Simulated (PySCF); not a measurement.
## Electronic structure of C$_{5}$H$_{5}$N$_{2}$Si (doublet) in real space

```xyz
13

N    -3.6938   -0.3219    0.8097
C    -2.7618    0.2327    0.4423
Si   -1.2471    1.1491   -0.1560
C    -0.0339   -0.2155   -0.3820
C     0.5749   -1.3805    0.2488
C     1.4128   -0.4370   -0.6012
C     2.3221    0.4461    0.0414
N     3.0344    1.1653    0.5765
H    -0.9173    2.1484    0.8659
H    -1.5464    1.7498   -1.4565
H     0.3784   -2.3644   -0.1598
H     0.7138   -1.3890    1.3245
H     1.7595   -0.7825   -1.5713
```

Geometry: GFN2-xTB.

All numbers below come from UKS B3LYP, pcH-1 on C H N Si, non-relativistic, mean-field spin-orbit, GIAO (PySCF 2.14.0, density-fitted response routines).

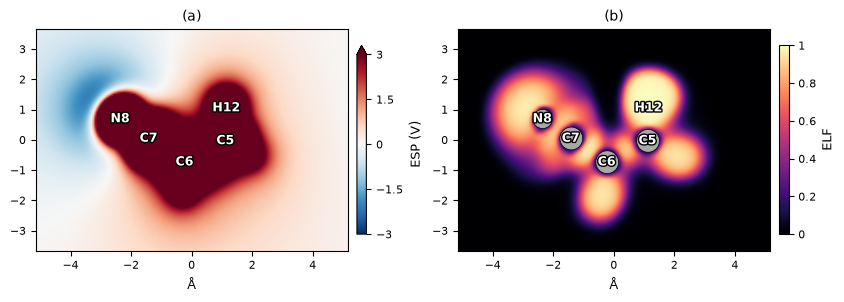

Figure 1. (a) electrostatic potential; (b) ELF on the plane of atoms C5, C6 and C7. Grey discs cover the atomic cores in the ELF map.

**Read the bonding off the picture.**

- Atoms in the plane: C, N and H.
- C–N (1.14 Å): the ELF peaks at about 0.85 between the atoms: a short, multiple covalent bond.
- C–C (1.42 Å): the ELF peaks at about 0.95 between the atoms: localised, covalent bonding.
- C–H (1.08 Å): the ELF climbs to about 1 towards the hydrogen, as it does in any bond to H (an ordinary covalent bond to hydrogen).
- C–C (1.52 Å): the ELF peaks at about 0.85 between the atoms (a covalent bond).
- The ELF also peaks beside N8, away from the bonds: non-bonding electrons, paired or unpaired.
- In this plane, outside the dense part of the molecule, the potential is most negative (−2.0 V) near N8.

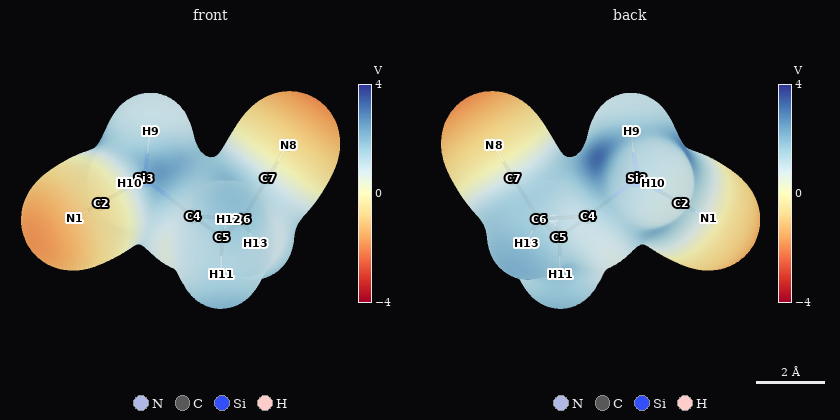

Figure 2. The molecular electrostatic potential painted on the density surface at 0.004 e/bohr³, seen from the front and from behind; the colour scale runs from red (negative) to blue (positive).

**Which sites attract a positive test charge, and which a negative one?**

A positive charge is drawn to the negative regions and a negative charge to the positive ones. The most negative region (about −1.9 V) lies over N1 and N8, the most positive (about +3.1 V) over Si3.

Timing: the PySCF run behind this (13 atoms in its input) needed 60 s on one thread of AMD EPYC 7R43, with a peak memory of 0.93 GiB. The host was shared with other jobs, which can slow a run.
